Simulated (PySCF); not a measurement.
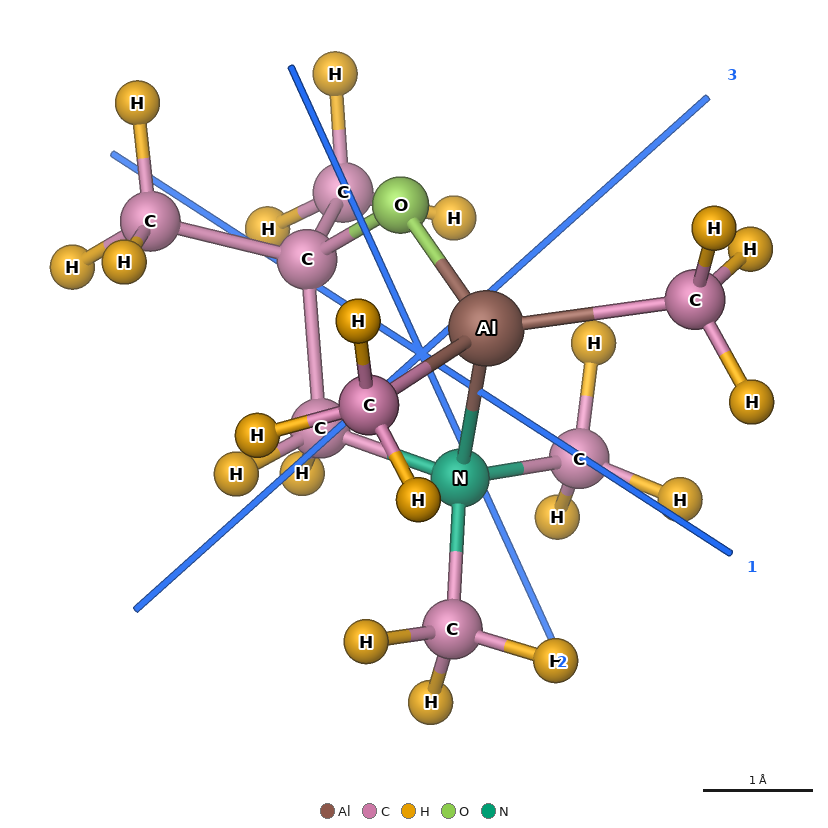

The three principal axes of inertia are drawn and numbered. Distant atoms are faded towards the background colour. The geometry was computed by an optimisation with PBE0-D3(BJ)/def2-SVP. No frequency run is at hand to confirm it as a minimum. Masses are those of the most abundant isotopes; constants are for the rigid equilibrium geometry.

Question: Which line is the a axis (least moment of inertia), which b and which c?

Answer: a is line 1, b is line 2, c is line 3; the moments are 439, 629, 695 u Å².

Question: What kind of rotor is it, and what are its rotational constants in GHz?

Answer: An asymmetric top (C1): A = 1.15, B = 0.804, C = 0.727 GHz. Ray's parameter κ is −0.64, nearer the prolate limit.

Time and hardware: the PBE0-D3(BJ)/def2-SVP geometry optimisation behind this (31 atoms in its input) needed 4 min on 2 threads of AMD EPYC 7B13, with a peak memory of 1.6 GiB. The host was shared, so the time is rough.
